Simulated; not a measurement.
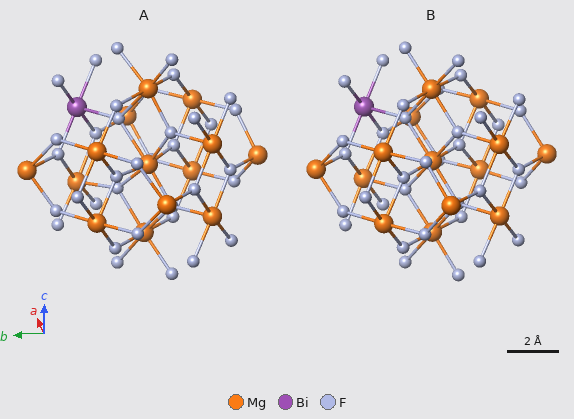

Two geometries of a defect cell of composition Mg₂₃BiF₄₈ (cell charge +3), drawn at one scale. One is the start of a relaxation, the other its converged end. The picture is a ball-and-stick view of the atoms within 5.0 Å of the atom that moves most (axes of the cell of the calculation (origin shifted)), seen from a free direction.

The calculation used an electronic-structure code, DFT, PBEsol, PAW, plane waves. Settings: plane-wave cutoff 420 eV; k-point mesh 1 × 1 × 1; mesh shifted by (0.25, 0.25, 0.25); collinear spin; atoms relaxed in a fixed cell; force threshold 0.03 eV/Å; at most 80 steps.

> Which one is relaxed?

Structure A is the relaxed one. Over 6 geometry steps the energy falls by 2.446 eV per cell of the calculation. The largest force component goes from 2.7 to 0.012 eV/Å. The largest moves, 0.19 Å, are those of Mg atoms. By element the largest moves are Mg 0.19 Å, F 0.14 Å, Bi 0.04 Å. The lattice vectors keep their values. Among the contacts that change: F–Mg 1.951 → 2.137 Å, F–Mg 1.993 → 2.165 Å, F–Mg 2.018 → 1.891 Å, F–Mg 2.037 → 1.913 Å. Among the angles between lasting bonds that change: Mg–F–Mg 131.1° → 143.5°, F–Mg–F 179.0° → 166.8°, Mg–F–Mg 100.2° → 111.7°. The program noted that the starting moments weren't kept. The run took 8.2 s on 1 × NVIDIA GB200 with 8 threads of Arm Neoverse-V2, peak memory 1.9 GiB.

Limits of the set-up: the cell is charged, on a uniform background, and energies carry no finite-size correction.
